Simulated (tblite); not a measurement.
## Saddle-point search, with input and output: CH9BN2Si

System: CH9BN2Si.
Method: GFN2-xTB saddle search (eigenvector following) and harmonic vibrations, gas phase (tblite 0.8.0).

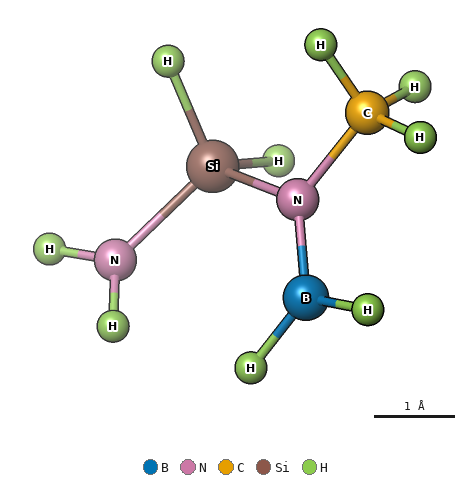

**Figure 1.** The structure as given in the input (ball-and-stick view, seen at a tilt).

## Input
```
{"job": {"xc": "GFN2-xTB", "basis": "xTB", "kind": "saddle"}, "charge": 0, "multiplicity": 1}
B     -0.704570     0.928520    -1.208289
N     -0.538536     0.020411    -0.171890
C     -1.689908    -0.648403     0.407360
Si     0.983086    -0.509630     0.526558
N      2.228336     0.563873     0.073405
H     -1.783501     1.177704    -1.597717
H      0.235307     1.440683    -1.686374
H     -2.606703    -0.318724    -0.077197
H     -1.763713    -0.431549     1.475225
H     -1.603146    -1.730507     0.289154
H      1.235949    -1.871689     0.027010
H      0.791487    -0.526425     1.985043
H      2.090008     1.328783    -0.560337
H      3.125905     0.576953     0.518048
```

The first line tells a small driver script what to run in tblite; the rest is the geometry in Å.

Launched with:
```bash
OMP_NUM_THREADS=1 python <driver script> task.json out
```

## The program's output
```
step      E/eV     max force
  0    -424.61223   0.0402
  1    -424.61595   0.1588
  2    -424.61443   0.0478
  3    -424.61575   0.0305
  4    -424.61698   0.1361
  5    -424.61641   0.0182
  6    -424.61715   0.0211
  7    -424.61775   0.0398
  8    -424.61823   0.0489
  9    -424.61872   0.0332
 10    -424.61893   0.0692
 11    -424.61888   0.0094
 12    -424.61913   0.0057
 13    -424.61940   0.0170
 14    -424.61960   0.0145
 15    -424.61973   0.0493
 16    -424.61969   0.0046
 17    -424.61977   0.0107
 18    -424.61980   0.0121
 19    -424.61981   0.0022
lowest wavenumbers (cm-1): -329.3 40.8 113.4 161.0 214.6 280.3
```

## Trajectory as extended XYZ (Å, eV, eV/Å), 12 frames, from step=0 to step=19
```
14
Properties=species:S:1:pos:R:3:forces:R:3 step=0 energy=-424.61223
B    -0.7046    0.9285   -1.2083    0.0360   0.0160   0.0080
N    -0.5385    0.0204   -0.1719   -0.0350  -0.0030   0.0010
C    -1.6899   -0.6484    0.4074    0.0180   0.0110  -0.0070
Si    0.9831   -0.5096    0.5266    0.0140  -0.0050   0.0020
N     2.2283    0.5639    0.0734   -0.0190   0.0010   0.0060
H    -1.7835    1.1777   -1.5977   -0.0110   0.0090  -0.0190
H     0.2353    1.4407   -1.6864   -0.0240   0.0100  -0.0060
H    -2.6067   -0.3187   -0.0772    0.0180   0.0050  -0.0120
H    -1.7637   -0.4315    1.4752    0.0040  -0.0040   0.0040
H    -1.6031   -1.7305    0.2892   -0.0020  -0.0140   0.0030
H     1.2359   -1.8717    0.0270    0.0090  -0.0180   0.0070
H     0.7915   -0.5264    1.9850    0.0130   0.0180   0.0100
H     2.0900    1.3288   -0.5603   -0.0290  -0.0080   0.0100
H     3.1259    0.5770    0.5180    0.0090  -0.0170  -0.0080
14
Properties=species:S:1:pos:R:3:forces:R:3 step=1 energy=-424.61595
B    -0.7037    0.9487   -1.1909    0.0180   0.0050   0.0060
N    -0.5364    0.0237   -0.1693   -0.0200  -0.0020   0.0010
C    -1.6862   -0.6640    0.3899    0.0090   0.0070  -0.0040
Si    0.9783   -0.4991    0.5498    0.0170  -0.0030   0.0050
N     2.2243    0.5557    0.0598    0.1230  -0.0140   0.0630
H    -1.7823    1.1888   -1.5889   -0.0020   0.0040  -0.0080
H     0.2305    1.4854   -1.6530   -0.0170   0.0010   0.0030
H    -2.5998   -0.3436   -0.1067    0.0110   0.0010  -0.0050
H    -1.7783   -0.4538    1.4580    0.0020  -0.0040  -0.0040
H    -1.5838   -1.7447    0.2680   -0.0010  -0.0020   0.0010
H     1.2239   -1.8794    0.0955    0.0020   0.0080   0.0090
H     0.7851   -0.4683    2.0096    0.0070   0.0090  -0.0090
H     2.0739    1.3285   -0.5613   -0.0060  -0.0080   0.0110
H     3.1546    0.5222    0.4394   -0.1430  -0.0020  -0.0690
14
Properties=species:S:1:pos:R:3:forces:R:3 step=3 energy=-424.61575
B    -0.7022    0.9460   -1.1930    0.0070   0.0030   0.0030
N    -0.5354    0.0221   -0.1703   -0.0070   0.0000   0.0000
C    -1.6860   -0.6601    0.3930    0.0010   0.0010  -0.0030
Si    0.9798   -0.5049    0.5451    0.0050   0.0010   0.0020
N     2.2229    0.5562    0.0628    0.0160   0.0000   0.0110
H    -1.7808    1.1884   -1.5901   -0.0010   0.0010  -0.0030
H     0.2314    1.4797   -1.6586   -0.0060   0.0030   0.0020
H    -2.5985   -0.3415   -0.1066    0.0070  -0.0010  -0.0020
H    -1.7780   -0.4422    1.4595    0.0000  -0.0040  -0.0030
H    -1.5853   -1.7418    0.2792    0.0000  -0.0010  -0.0010
H     1.2272   -1.8810    0.0813    0.0010  -0.0010   0.0060
H     0.7900   -0.4830    2.0047    0.0010   0.0070   0.0020
H     2.0690    1.3269   -0.5600   -0.0030  -0.0020   0.0080
H     3.1458    0.5353    0.4530   -0.0200  -0.0070  -0.0220
14
Properties=species:S:1:pos:R:3:forces:R:3 step=5 energy=-424.61641
B    -0.7022    0.9499   -1.1894    0.0030   0.0010   0.0020
N    -0.5352    0.0228   -0.1696   -0.0030   0.0010  -0.0010
C    -1.6853   -0.6635    0.3893   -0.0010   0.0000  -0.0020
Si    0.9788   -0.5020    0.5501   -0.0010   0.0000   0.0020
N     2.2212    0.5572    0.0638    0.0090   0.0040   0.0110
H    -1.7806    1.1901   -1.5886   -0.0010   0.0010  -0.0010
H     0.2302    1.4886   -1.6514   -0.0030   0.0030   0.0020
H    -2.5973   -0.3459   -0.1118    0.0050  -0.0020  -0.0010
H    -1.7805   -0.4482    1.4561   -0.0010  -0.0030  -0.0020
H    -1.5819   -1.7447    0.2735    0.0000  -0.0010  -0.0010
H     1.2249   -1.8813    0.0952    0.0000  -0.0020   0.0050
H     0.7889   -0.4708    2.0095    0.0000   0.0050   0.0030
H     2.0682    1.3252   -0.5622   -0.0030   0.0010  -0.0010
H     3.1510    0.5226    0.4353   -0.0050  -0.0090  -0.0150
14
Properties=species:S:1:pos:R:3:forces:R:3 step=6 energy=-424.61715
B    -0.7027    0.9549   -1.1847    0.0020   0.0010   0.0010
N    -0.5352    0.0242   -0.1683   -0.0020   0.0000   0.0000
C    -1.6846   -0.6682    0.3845    0.0000   0.0000  -0.0020
Si    0.9773   -0.4972    0.5569    0.0010   0.0010   0.0020
N     2.2221    0.5536    0.0586    0.0140   0.0010   0.0090
H    -1.7808    1.1918   -1.5870    0.0000   0.0000  -0.0010
H     0.2285    1.5003   -1.6412   -0.0020   0.0020   0.0020
H    -2.5960   -0.3519   -0.1185    0.0020  -0.0010  -0.0010
H    -1.7840   -0.4572    1.4517   -0.0010  -0.0030  -0.0020
H    -1.5771   -1.7486    0.2650    0.0010  -0.0010  -0.0020
H     1.2219   -1.8810    0.1154    0.0000   0.0010   0.0050
H     0.7855   -0.4521    2.0161    0.0000   0.0050   0.0010
H     2.0664    1.3273   -0.5596    0.0000  -0.0010   0.0020
H     3.1587    0.5042    0.4111   -0.0140  -0.0050  -0.0150
14
Properties=species:S:1:pos:R:3:forces:R:3 step=8 energy=-424.61823
B    -0.7041    0.9651   -1.1752    0.0010   0.0010   0.0010
N    -0.5356    0.0270   -0.1656   -0.0020  -0.0010   0.0010
C    -1.6833   -0.6781    0.3744    0.0010  -0.0010  -0.0010
Si    0.9741   -0.4863    0.5708    0.0020   0.0000   0.0020
N     2.2232    0.5491    0.0523    0.0430  -0.0060   0.0200
H    -1.7815    1.1952   -1.5834    0.0010   0.0010   0.0000
H     0.2248    1.5236   -1.6202   -0.0020   0.0010   0.0030
H    -2.5939   -0.3634   -0.1307    0.0010  -0.0010  -0.0010
H    -1.7902   -0.4777    1.4431    0.0000  -0.0020  -0.0030
H    -1.5679   -1.7567    0.2458    0.0010   0.0010  -0.0010
H     1.2154   -1.8789    0.1559   -0.0010   0.0040   0.0040
H     0.7790   -0.4135    2.0290    0.0010   0.0030  -0.0030
H     2.0671    1.3280   -0.5592    0.0010   0.0000  -0.0030
H     3.1729    0.4665    0.3630   -0.0450   0.0010  -0.0190
14
Properties=species:S:1:pos:R:3:forces:R:3 step=10 energy=-424.61893
B    -0.7071    0.9801   -1.1607    0.0000   0.0010   0.0000
N    -0.5364    0.0310   -0.1620   -0.0020  -0.0020   0.0010
C    -1.6811   -0.6922    0.3604    0.0010   0.0000   0.0000
Si    0.9701   -0.4711    0.5884    0.0140   0.0060  -0.0010
N     2.2282    0.5369    0.0376    0.0350  -0.0160   0.0100
H    -1.7834    1.2019   -1.5763    0.0010   0.0010   0.0010
H     0.2184    1.5571   -1.5890   -0.0020   0.0000   0.0020
H    -2.5912   -0.3791   -0.1467    0.0000   0.0000   0.0000
H    -1.7971   -0.5078    1.4309    0.0000  -0.0020  -0.0020
H    -1.5545   -1.7678    0.2177    0.0010   0.0010  -0.0010
H     1.2039   -1.8754    0.2115   -0.0010   0.0050   0.0030
H     0.7728   -0.3579    2.0444    0.0010   0.0020  -0.0050
H     2.0712    1.3205   -0.5683    0.0160  -0.0140   0.0120
H     3.1862    0.4238    0.3122   -0.0640   0.0160  -0.0210
14
Properties=species:S:1:pos:R:3:forces:R:3 step=12 energy=-424.61913
B    -0.7082    0.9833   -1.1576    0.0010   0.0000   0.0010
N    -0.5368    0.0315   -0.1616   -0.0010   0.0000   0.0000
C    -1.6807   -0.6943    0.3586    0.0010   0.0000   0.0000
Si    0.9698   -0.4700    0.5891    0.0030   0.0010   0.0000
N     2.2286    0.5359    0.0374   -0.0040  -0.0040   0.0010
H    -1.7846    1.2051   -1.5731    0.0000   0.0000   0.0000
H     0.2167    1.5627   -1.5838   -0.0020   0.0000   0.0020
H    -2.5911   -0.3805   -0.1474    0.0000   0.0000   0.0000
H    -1.7968   -0.5132    1.4297    0.0000  -0.0010  -0.0020
H    -1.5532   -1.7694    0.2127    0.0000   0.0010  -0.0010
H     1.1992   -1.8761    0.2156   -0.0010   0.0030   0.0020
H     0.7762   -0.3520    2.0448    0.0010   0.0020  -0.0020
H     2.0781    1.3054   -0.5872   -0.0010   0.0000  -0.0030
H     3.1828    0.4314    0.3227    0.0020  -0.0010   0.0010
14
Properties=species:S:1:pos:R:3:forces:R:3 step=13 energy=-424.61940
B    -0.7105    0.9925   -1.1486    0.0010   0.0000   0.0010
N    -0.5372    0.0335   -0.1598   -0.0010  -0.0010   0.0000
C    -1.6793   -0.7016    0.3515    0.0020  -0.0010   0.0000
Si    0.9682   -0.4636    0.5962    0.0040   0.0020   0.0000
N     2.2312    0.5287    0.0295   -0.0120   0.0080  -0.0090
H    -1.7865    1.2113   -1.5664    0.0000   0.0000   0.0000
H     0.2125    1.5812   -1.5665   -0.0020  -0.0010   0.0020
H    -2.5899   -0.3869   -0.1536    0.0000   0.0000   0.0000
H    -1.7982   -0.5308    1.4240    0.0010  -0.0010  -0.0030
H    -1.5471   -1.7748    0.1960    0.0000   0.0030   0.0000
H     1.1891   -1.8759    0.2407   -0.0010   0.0050   0.0030
H     0.7782   -0.3251    2.0506    0.0010   0.0010  -0.0040
H     2.0854    1.2844   -0.6134    0.0010  -0.0140   0.0090
H     3.1841    0.4270    0.3198    0.0060  -0.0010   0.0010
14
Properties=species:S:1:pos:R:3:forces:R:3 step=15 energy=-424.61973
B    -0.7154    1.0138   -1.1271    0.0030  -0.0010   0.0020
N    -0.5383    0.0382   -0.1554   -0.0030  -0.0010   0.0010
C    -1.6756   -0.7191    0.3337    0.0030  -0.0010   0.0010
Si    0.9642   -0.4471    0.6140    0.0070   0.0030  -0.0010
N     2.2363    0.5122    0.0117   -0.0210   0.0250  -0.0260
H    -1.7903    1.2255   -1.5514    0.0000   0.0000   0.0000
H     0.2028    1.6243   -1.5239   -0.0040  -0.0030   0.0030
H    -2.5870   -0.4010   -0.1678    0.0000   0.0000   0.0000
H    -1.8006   -0.5744    1.4095    0.0010  -0.0010  -0.0070
H    -1.5330   -1.7873    0.1540    0.0000   0.0070   0.0010
H     1.1665   -1.8732    0.3036   -0.0010   0.0080   0.0030
H     0.7826   -0.2590    2.0641    0.0020  -0.0010  -0.0080
H     2.0999    1.2351   -0.6709    0.0070  -0.0360   0.0330
H     3.1881    0.4120    0.3060    0.0050   0.0010  -0.0010
14
Properties=species:S:1:pos:R:3:forces:R:3 step=17 energy=-424.61977
B    -0.7152    1.0128   -1.1279    0.0010   0.0000   0.0010
N    -0.5382    0.0380   -0.1554   -0.0010   0.0000   0.0000
C    -1.6758   -0.7184    0.3343    0.0010   0.0000   0.0000
Si    0.9643   -0.4475    0.6135    0.0030   0.0010   0.0000
N     2.2359    0.5124    0.0120   -0.0050   0.0050  -0.0050
H    -1.7900    1.2247   -1.5522    0.0000   0.0000   0.0000
H     0.2033    1.6224   -1.5253   -0.0010  -0.0010   0.0010
H    -2.5873   -0.3998   -0.1667    0.0000   0.0000   0.0000
H    -1.8000   -0.5737    1.4100    0.0000  -0.0010  -0.0020
H    -1.5339   -1.7866    0.1544    0.0000   0.0020   0.0000
H     1.1675   -1.8729    0.3020    0.0000   0.0030   0.0010
H     0.7825   -0.2610    2.0634    0.0010   0.0000  -0.0030
H     2.0987    1.2367   -0.6678    0.0010  -0.0080   0.0070
H     3.1881    0.4127    0.3058    0.0000   0.0000   0.0000
14
Properties=species:S:1:pos:R:3:forces:R:3 step=19 energy=-424.61981
B    -0.7171    1.0213   -1.1189    0.0000   0.0000   0.0000
N    -0.5387    0.0399   -0.1535    0.0000   0.0000   0.0000
C    -1.6742   -0.7255    0.3268    0.0000   0.0000   0.0000
Si    0.9627   -0.4405    0.6210    0.0010   0.0000   0.0000
N     2.2375    0.5056    0.0047   -0.0010   0.0010  -0.0010
H    -1.7913    1.2304   -1.5462    0.0000   0.0000   0.0000
H     0.1994    1.6396   -1.5072    0.0000   0.0000   0.0000
H    -2.5861   -0.4050   -0.1722    0.0000   0.0000   0.0000
H    -1.8003   -0.5923    1.4036    0.0000   0.0000   0.0000
H    -1.5283   -1.7912    0.1361    0.0000   0.0000   0.0000
H     1.1586   -1.8708    0.3287    0.0000   0.0010   0.0000
H     0.7846   -0.2332    2.0684    0.0000   0.0000  -0.0010
H     2.1036    1.2156   -0.6903    0.0000  -0.0020   0.0010
H     3.1896    0.4062    0.2989    0.0000   0.0000   0.0000
```

## Key numbers

| quantity | value |
| --- | --- |
| outcome | converged |
| total energy | −424.6198 eV |
| point group | Cs |
| hardware | 1 CPU thread, shared host |
| wall time | 2.1 s |
| peak memory | 0.19 GiB |

Hardware: one thread of Arm Neoverse V2. The machine was shared with other jobs.
